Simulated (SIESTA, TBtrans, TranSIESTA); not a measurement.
# Transport through 5 Os atoms in a W chain, part 5 of 5

Aim: the current through 5 Os atoms in a W chain as the bias grows, with the potential solved under bias. The current runs along the third cell vector; the first and last atoms are layers of the leads.

SIESTA 5.4.2, TranSIESTA 5.4.2 and TBtrans 5.4.2; PBEsol, numerical atomic orbitals (DZP), PseudoDojo norm-conserving files converted to PSML; Green functions with half-infinite leads (the session's first sound run).

So far, transmission at the Fermi level: step 4 (transmission at zero bias) 5.37; step 6 (bias -0.3 V) 5.34.

## 9. The junction at zero bias

This step: PBEsol, numerical atomic orbitals (DZP), SPMS norm-conserving files converted to PSML; open system by non-equilibrium Green functions (TranSIESTA 5.4.2).

System of this step: 5 Os atoms in a W chain. The cell holds 17 atoms: 12 W and 5 Os. Its edges and angles: a = 9.000 Å, b = 9.000 Å, c = 38.371 Å, α = 90.0°, β = 90.0°, γ = 90.0°. Regions: left electrode layer, 4 atoms (4 W); scattering region, 9 atoms (4 W and 5 Os); right electrode layer, 4 atoms (4 W). Vacuum lies along a and b. The structure's axis is c.

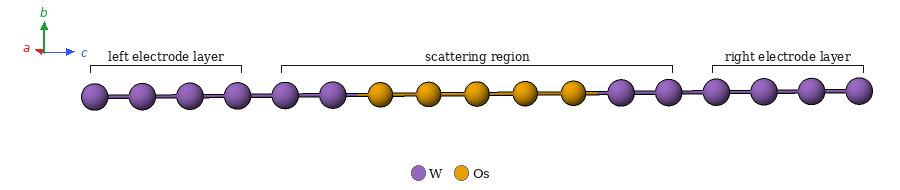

The cell of this step (tungsten purple, osmium orange).

Changed here: eta 0.01 eV, files spms-pbe-1.0. The broadening keeps the self-energies finite; too much of it smears T(E).

File DEV.fdf:

```
SystemLabel DEV
NumberOfAtoms 17
NumberOfSpecies 2
%block ChemicalSpeciesLabel
  1 74 W
  2 76 Os
%endblock ChemicalSpeciesLabel
LatticeConstant 1.0 Ang
%block LatticeVectors
  9.000000 0.000000 0.000000
  0.000000 9.000000 0.000000
  0.000000 0.000000 38.371200
%endblock LatticeVectors
AtomicCoordinatesFormat Ang
%block AtomicCoordinatesAndAtomicSpecies
  4.500000 4.500000 1.125000 1
  4.500000 4.500000 3.375000 1
  4.500000 4.500000 5.625000 1
  4.500000 4.500000 7.875000 1
  4.500000 4.500000 10.125000 1
  4.500000 4.500000 12.375000 1
  4.500000 4.500000 14.625600 2
  4.500000 4.500000 16.905600 2
  4.500000 4.500000 19.185600 2
  4.500000 4.500000 21.465600 2
  4.500000 4.500000 23.745600 2
  4.500000 4.500000 25.996200 1
  4.500000 4.500000 28.246200 1
  4.500000 4.500000 30.496200 1
  4.500000 4.500000 32.746200 1
  4.500000 4.500000 34.996200 1
  4.500000 4.500000 37.246200 1
%endblock AtomicCoordinatesAndAtomicSpecies
XC.Functional GGA
XC.Authors PBEsol
PAO.BasisSize DZP
PAO.EnergyShift 0.01 Ry
PAO.SplitNorm 0.15
Mesh.Cutoff 300 Ry
ElectronicTemperature 300 K
Spin non-polarized
MaxSCFIterations 200
SCF.MustConverge true
SCF.DM.Tolerance 0.002
SCF.H.Tolerance 0.03 eV
TS.SCF.DM.Tolerance 0.0001
TS.SCF.H.Tolerance 2.205e-04 Ry
SCF.Mixer.Method Pulay
SCF.Mixer.Weight 0.1
SCF.Mixer.History 10
WriteMullikenPop 1
%block kgrid.MonkhorstPack
  1 0 0 0.0
  0 1 0 0.0
  0 0 4 0.0
%endblock kgrid.MonkhorstPack
%block TS.Elecs
  Left
  Right
%endblock TS.Elecs
%block TS.Elec.Left
  HS ELEC.TSHS
  DM-init bulk
  chemical-potential Left
  semi-inf-direction -A3
  electrode-position 1
  bulk true
  Eta 0.01 eV
  Out-of-core true
  tbt.Out-of-core false
%endblock TS.Elec.Left
%block TS.Elec.Right
  HS ELEC.TSHS
  DM-init bulk
  chemical-potential Right
  semi-inf-direction +A3
  electrode-position end -1
  bulk true
  Eta 0.01 eV
  Out-of-core true
  tbt.Out-of-core false
%endblock TS.Elec.Right
%block TS.ChemPots
  Left
  Right
%endblock TS.ChemPots
%block TS.ChemPot.Left
  mu V/2
  contour.eq
    begin
      C-Left
      T-Left
    end
%endblock TS.ChemPot.Left
%block TS.Contour.C-Left
  part circle
  from -110.0 eV + V/2 to -10 kT + V/2
  points 40
  method g-legendre
%endblock TS.Contour.C-Left
%block TS.Contour.T-Left
  part tail
  from prev to inf
  points 10
  method g-fermi
%endblock TS.Contour.T-Left
%block TS.ChemPot.Right
  mu -V/2
  contour.eq
    begin
      C-Right
      T-Right
    end
%endblock TS.ChemPot.Right
%block TS.Contour.C-Right
  part circle
  from -110.0 eV - V/2 to -10 kT - V/2
  points 40
  method g-legendre
%endblock TS.Contour.C-Right
%block TS.Contour.T-Right
  part tail
  from prev to inf
  points 10
  method g-fermi
%endblock TS.Contour.T-Right
TS.Elecs.Neglect.Principal true
TS.Contours.Eq.Pole 2.5 eV
%block TS.Contours.nEq
  neq
%endblock TS.Contours.nEq
%block TS.Contour.nEq.neq
  part line
  from -|V|/2 - 5 kT to |V|/2 + 5 kT
  delta 0.02 eV
  method mid-rule
%endblock TS.Contour.nEq.neq
SaveElectrostaticPotential true
DM.UseSaveDM true
SolutionMethod transiesta
TS.Voltage 0 eV
TS.SCF.dQ.Converge false
TS.Contours.nEq.Eta 0.005 eV
```

Command:

```
$ OMP_NUM_THREADS=1 mpirun -n 4 siesta DEV.fdf > main.v0.scf0.out
```

The program printed:

```text
[set-up: chosen lines alone; mixer, timer, moment and ruler lines and repeats of a warning are left out throughout]
                           *  WELCOME TO SIESTA  *
reinit: Reading from file DEV.fdf
reinit: System Label: DEV
Semicore shell(s) with  8 electrons included in the valence for W
Semicore shell(s) with  8 electrons included in the valence for Os
# WARNING: This information might be incomplete!
siesta: System type = chain
initatomlists: Number of atoms, orbitals, and projectors:     17   323   544
redata: Spin configuration                          = none
redata: Mesh Cutoff                                 =   300.0000 Ry
redata: Max. number of SCF Iter                     =      200
Total number of electrons:   248.000000
siesta: k-grid: Number of k-points = 3
ts: Voltage                                         =    0.0000 Volts
ts: Electronic temperature                          =  300.000000 K
ts: Solution method                                 =    BTD
ts:           >> Electrodes <<
ts: >> Left
ts:   Semi-infinite direction for electrode         = negative wrt. E3
ts:   Chemical shift                                =    0.000000 eV
ts:   Electronic temperature                        =  300.000000 K
ts:   Bulk H, S in electrode region                 =    T
ts: >> Right
ts:   Semi-infinite direction for electrode         = positive wrt. E3
ts:   Chemical shift                                =    0.000000 eV
ts:   Electronic temperature                        =  300.000000 K
ts:   Bulk H, S in electrode region                 =    T
ts:            >> Residual contour <<
ts:    Number of poles                              =   16
ts:          >> Equilibrium contour <<
 Left principal cell is perfect!
 Right principal cell is perfect!
Attempting to read DM, EDM from TSDE file... Failed...
Attempting to read DM from file... Failed...
transiesta: Initialization run using siesta
InitMesh: MESH = 96 x 96 x 400 = 3686400
InitMesh: Mesh cutoff (required, used) =   300.000   300.339 Ry
[...]
iscf     Eharris(eV)        E_KS(eV)     FreeEng(eV)     dDmax    Ef(eV) dHmax(eV)
   scf:    1   -37839.710647   -37936.287884   -37936.375823  2.187928  2.291679 91.690031
   scf:    2   -28577.115374   -35262.359666   -35262.510339  2.156627 -0.388955314.742197
   scf:    3   -36877.160505   -37969.557384   -37969.650383  2.397493  1.570303 76.301365
   scf:    4   -37944.584412   -37969.398241   -37969.475271  0.423652  1.387384 79.909118
   scf:    5   -37660.589765   -38020.066841   -38020.170167  1.229278 -1.497727 64.634386
   scf:    6   -38111.891348   -38144.261874   -38144.320837  0.777088 -1.785191 13.691325
   scf:    7   -38151.495969   -38150.395260   -38150.478596  0.203702 -2.289719  4.324102
   scf:    8   -38146.032391   -38149.726183   -38149.812741  0.094772 -2.319221  6.839923
   scf:    9   -38146.573210   -38150.225164   -38150.307247  0.154203 -2.373415  7.178496
   scf:   10   -38148.092799   -38149.589818   -38149.661033  0.085644 -2.404920  7.031572
   scf:   11   -38134.564880   -38146.548100   -38146.619549  0.190393 -2.466352 16.281669
   scf:   12   -38143.657286   -38145.211120   -38145.284036  0.029746 -2.466529 18.423335
   scf:   13   -38152.835694   -38151.151947   -38151.219005  0.167455 -2.439717  3.431755
   scf:   14   -38151.358947   -38151.364429   -38151.430259  0.057543 -2.434740  0.295777
   scf:   15   -38151.362062   -38151.365640   -38151.431622  0.005419 -2.440236  0.171662
   scf:   16   -38151.358183   -38151.365192   -38151.431316  0.007894 -2.441560  0.347481
   scf:   17   -38151.368562   -38151.367678   -38151.433640  0.005835 -2.439208  0.228360
   scf:   18   -38151.371382   -38151.369888   -38151.435580  0.004397 -2.439637  0.094486
   scf:   19   -38151.370368   -38151.370241   -38151.435886  0.001504 -2.440170  0.076873
   scf:   20   -38151.370475   -38151.370469   -38151.436054  0.002524 -2.442462  0.078888
   scf:   21   -38151.370519   -38151.370514   -38151.436097  0.000709 -2.445120  0.063126
   scf:   22   -38151.370721   -38151.370637   -38151.436167  0.000624 -2.448450  0.042796
   scf:   23   -38151.370792   -38151.370732   -38151.436239  0.000605 -2.449942  0.011281
SCF Convergence by DM+H criterion
max |DM_out - DM_in|         :     0.0006054291
max |H_out - H_in|      (eV) :     0.0112807004
SCF cycle converged after 23 iterations
[...]
*  WELCOME TO TRANSIESTA  *
[...]
transiesta: Initializing bulk DM in electrodes.
[...]
transiesta: Charge distribution, target =    248.00000
Total charge                  [Q]  :    248.00794
Device                        [D]  :    134.96674
Left                          [E1] :    54.94609
Left                 / device [C1] :     1.04755
Right                         [E2] :    54.94609
Right                / device [C2] :     1.04756
Other                         [O]  :      1.05391
Excess charge                [dQ]  :  7.93558E-03
ts-q:         D        E1        C1        E2        C2         dQ
[... further lines left out ...]
ts-q:   134.976    54.946     1.046    54.946     1.046  0.141E-01
ts-scf:    5   -40179.901340   -40179.761183   -40179.761183  0.011255 -2.449942  0.265378
ts-q:   134.974    54.946     1.046    54.946     1.046  0.115E-01
ts-scf:    6   -40179.688394   -40179.726463   -40179.726463  0.006387 -2.449942  0.139557
ts-q:   134.969    54.946     1.045    54.946     1.045  0.475E-02
ts-scf:    7   -40179.497071   -40179.612448   -40179.612448  0.001497 -2.449942  0.038388
ts-q:   134.969    54.946     1.045    54.946     1.045  0.410E-02
ts-scf:    8   -40179.556243   -40179.584413   -40179.584413  0.000738 -2.449942  0.055986
ts-q:   134.968    54.946     1.045    54.946     1.044  0.292E-02
ts-scf:    9   -40179.518158   -40179.551422   -40179.551422  0.003786 -2.449942  0.008742
ts-q:   134.967    54.946     1.044    54.946     1.044  0.181E-02
ts-scf:   10   -40179.464357   -40179.507994   -40179.507994  0.001881 -2.449942  0.007573
ts-q:   134.967    54.946     1.044    54.946     1.044  0.168E-02
ts-scf:   11   -40179.501720   -40179.504870   -40179.504870  0.000291 -2.449942  0.009753
ts-q:   134.967    54.946     1.044    54.946     1.044  0.166E-02
ts-scf:   12   -40179.512213   -40179.508543   -40179.508543  0.000200 -2.449942  0.010431
ts-q:   134.967    54.946     1.044    54.946     1.044  0.203E-02
ts-scf:   13   -40179.552250   -40179.530366   -40179.530366  0.001257 -2.449942  0.006837
ts-q:   134.967    54.946     1.044    54.946     1.044  0.216E-02
ts-scf:   14   -40179.546569   -40179.538456   -40179.538456  0.000744 -2.449942  0.001083
ts-q:   134.967    54.946     1.044    54.946     1.044  0.208E-02
ts-scf:   15   -40179.531769   -40179.535121   -40179.535121  0.000243 -2.449942  0.001458
ts-q:   134.967    54.946     1.044    54.946     1.044  0.213E-02
ts-scf:   16   -40179.534559   -40179.534835   -40179.534835  0.000023 -2.449942  0.000704
SCF Convergence by DM+H criterion
max |DM_out - DM_in|         :     0.0000231850
max |H_out - H_in|      (eV) :     0.0007035272
     Q(TS) - Q(dev)          :     0.0021285798
SCF cycle converged after 16 iterations
[...]
siesta: E_KS(eV) =           -38151.3773
[...]
Max    1.309389    constrained
[...]
Max    1.309389    constrained
[...]
transiesta: Charge distribution, target =    248.00000
Total charge                  [Q]  :    248.00213
Device                        [D]  :    134.96737
Left                          [E1] :    54.94609
Left                 / device [C1] :     1.04433
Right                         [E2] :    54.94609
Right                / device [C2] :     1.04434
Other                         [O]  :      1.05391
Excess charge                [dQ]  :  2.12858E-03
[...]
siesta: Final energy (eV):
siesta:  Band Struct. =   -7514.531783
siesta:       Kinetic =   10390.112951
siesta:       Hartree =   28030.022953
siesta:         Edftu =       0.000000
siesta:       Eso     =       0.000000
siesta:    Ext. field =       0.000000
siesta:         Exch. =   -7264.766773
siesta:         Corr. =    -544.485348
siesta:     Bulk bias =       0.000000
siesta:   Exch.-corr. =   -7809.252121
siesta:  Ion-electron =  -68342.095997
siesta:       Ion-ion =    -420.165075
siesta:       Ekinion =       0.000000
siesta: D3 dispersion =       0.000000
siesta:         Total =  -38151.377288
ts:         E-dN  =       0.000000
ts:     Band Stru =   -4168.515004
ts:       Kinetic =    5927.499968
ts:      Ion-elec =  -65907.640561
ts:         Total =  -40179.534835
siesta:         Fermi =      -2.449942
siesta: Atomic forces (eV/Ang):
siesta:      1    0.000000   -0.000000   -0.001537
siesta:      2   -0.000000   -0.000000   -0.003640
siesta:      3   -0.000000    0.000000   -0.030006
siesta:      4   -0.000000    0.000000   -0.319370
siesta:      5    0.000000    0.000000    0.340797
siesta:      6    0.000000   -0.000000    0.659048
siesta:      7    0.000000   -0.000000   -0.599732
siesta:      8    0.000000    0.000000    1.309345
siesta:      9   -0.000000   -0.000000   -0.000026
siesta:     10   -0.000000    0.000000   -1.309389
siesta:     11   -0.000000    0.000000    0.599591
siesta:     12   -0.000000    0.000000   -0.659153
siesta:     13    0.000000   -0.000000   -0.340756
siesta:     14    0.000000    0.000000    0.319464
siesta:     15   -0.000000   -0.000000    0.030073
siesta:     16   -0.000000    0.000000    0.003699
siesta:     17   -0.000000   -0.000000    0.001594
siesta: ----------------------------------------
siesta:    Tot   -0.000000   -0.000000    0.000001
[...]
WARNING: BASIS_ENTHALPY and BASIS_HARRIS_ENTHALPY files are deprecated. They will be removed in future releases.
[...]
Mulliken Atomic Populations:
Atom #   charge [q] valence [e]  Species
     1     0.000000   14.000000  W
     2     0.000000   14.000000  W
     3     0.000087   13.999913  W
     4     0.004700   13.995300  W
     5    -0.012016   14.012016  W
     6    -0.028239   14.028239  W
     7     0.039566   15.960434  Os
     8    -0.011696   16.011696  Os
     9     0.013088   15.986912  Os
    10    -0.011695   16.011695  Os
    11     0.039570   15.960430  Os
    12    -0.028253   14.028253  W
    13    -0.012027   14.012027  W
    14     0.004699   13.995301  W
    15     0.000087   13.999913  W
    16    -0.000000   14.000000  W
    17    -0.000000   14.000000  W
--------------------
 Total    -0.002129
[...]
dhscf: Vacuum level (max, mean) =    0.266586    0.157920 eV
[...]
Job completed
Job completed
```

Run time: 36 s. Hardware: 4 MPI ranks of Arm Neoverse V1, shared host; peak memory 1.1 GiB.

The run finished with changed settings (eta = 0.01 and pseudo = "spms-pbe-1.0"); it serves as a test.

The two runs compared:

| quantity | this run | sound run | difference |
| --- | --- | --- | --- |
| excess charge of the open region (e) | 0.00213 | 0.0245 | -0.0224 |

One result that differs is the excess charge of the open region, 0.00213 e against 0.0245 e.

## 10. T(E) at 0 V

This step: PBEsol, numerical atomic orbitals (DZP), SPMS norm-conserving files converted to PSML; open system by non-equilibrium Green functions (TBtrans 5.4.2).

File TBT.fdf:

```
TS.Voltage 0 eV
%block TBT.k
  1 0 0 0.0
  0 1 0 0.0
  0 0 1 0.0
%endblock TBT.k
%block TBT.Contour.line
  from -2.0125 eV to 2.0125 eV
  delta 0.025 eV
  method mid-rule
%endblock TBT.Contour.line
TBT.T.Bulk true
TBT.DOS.Gf true
TBT.T.Eig 3
TBT.Elecs.Eta 0.01 eV
TBT.DOS.A true
TBT.Current.Orb true
%include DEV.fdf
```

Command:

```
$ OMP_NUM_THREADS=1 mpirun -n 4 tbtrans TBT.fdf > main.v0.tbt0.out
```

The program printed:

```text
[set-up: chosen lines alone; mixer, timer, moment and ruler lines and repeats of a warning are left out throughout]
                           *  WELCOME TO TBtrans  *
reinit: Reading from file TBT.fdf
reinit: System Label: DEV
tbt: Number of transport k-points = 1
tbt: Electronic temperature (reference)             =  300.0000 K
tbt: No applied bias
tbt:           >> Electrodes <<
tbt: >> Left
tbt:   Chemical shift                               =    0.000000 eV
tbt:   Electronic temperature                       =  300.000000 K
tbt:   Electrode self-energy imaginary Eta          =  0.1000E-01 eV
tbt: >> Right
tbt:   Chemical shift                               =    0.000000 eV
tbt:   Electronic temperature                       =  300.000000 K
tbt:   Electrode self-energy imaginary Eta          =  0.1000E-01 eV
ts:              >> TBtrans contour <<
 Left principal cell is perfect!
 Right principal cell is perfect!
Region (9): [A]-device
  [ 5 -- 13 ]
  [ 1 -- 4 ]
  [ 5 -- 6 ]
  [ 14 -- 17 ]
  [ 12 -- 13 ]
Region (5): [TRI] device region
tbt: [memory] sum of electrode and sparse: 1.467 MB
tbt: Estimated file size of DEV.TBT.nc: 9.013 MB
[...]
Currents (ensure entire Fermi function window):
Left -> Right, V [V] / I [A]:  0.00000     V /  0.00000     A
Left -> Right, V [V] / P [W]:  0.00000     V /  0.00000     W
```

It took 2.5 s on 4 MPI ranks; peak memory 0.2 GiB.

The run finished with changed settings (eta = 0.01 and pseudo = "spms-pbe-1.0"); it serves as a test.

The two runs compared:

| quantity | this run | sound run | difference |
| --- | --- | --- | --- |
| transmission at the Fermi level | 5.4812 | 5.3733 | 0.108 |
| open channels of the lead | 5.7808 | 5.9976 | -0.217 |
| conductance (G₀) | 5.5010 | 5.4013 | 0.0997 |
| thermopower (μV/K) | -1.6949 | 1.1408 | -2.84 |

The thermopower changes sign: -1.69 μV/K against 1.14 μV/K.

## 11. Current against voltage

This step: PBEsol, numerical atomic orbitals (DZP), SPMS norm-conserving files converted to PSML; open system by non-equilibrium Green functions (SIESTA post-processed).

The currents of all voltages are gathered, beside the estimate that a fixed zero-bias T(E) would give.

The run finished with changed settings (eta = 0.01 and pseudo = "spms-pbe-1.0"); it serves as a test.

## 12. Outcome

| Item | Value |
| --- | --- |
| conductance, first run | 5.40 G₀ |

What this shows: The zero-bias conductance is 5.40 G0; for this first case no current-voltage curve was obtained, because fewer than two biased runs ended. The junction passes 90 % of what the lead's channels allow, close to ballistic. The geometry stands as built, unrelaxed; at zero bias the first case bears forces up to 1.3 eV/Å on atoms away from the electrode layers. No spin polarisation was allowed, although thin structures of Os and W can carry moments. The leads are evenly spaced chains of single atoms, an idealisation: real ones can dimerise or buckle, and some carry moments. Spin-orbit coupling is left out. Of the session's 14 records, 4 are not shown: repeated electrode runs and relaxations, cycles of the same form as earlier ones, some side tests of settings, or summaries that rest on unsound runs.

[Logs are printed without paths, hosts, clocks, repeated set-up lines and the standing remarks that a program may print on its own settings, such as how far it seeks lower states.]

[Hosts, paths, dates, database ids (printed as entryN), source tags and the programs' standing remarks are cut or masked in the printed files.]

[The hand estimate by Mott's formula is printed only where it lies within 25 % of the full integral.]
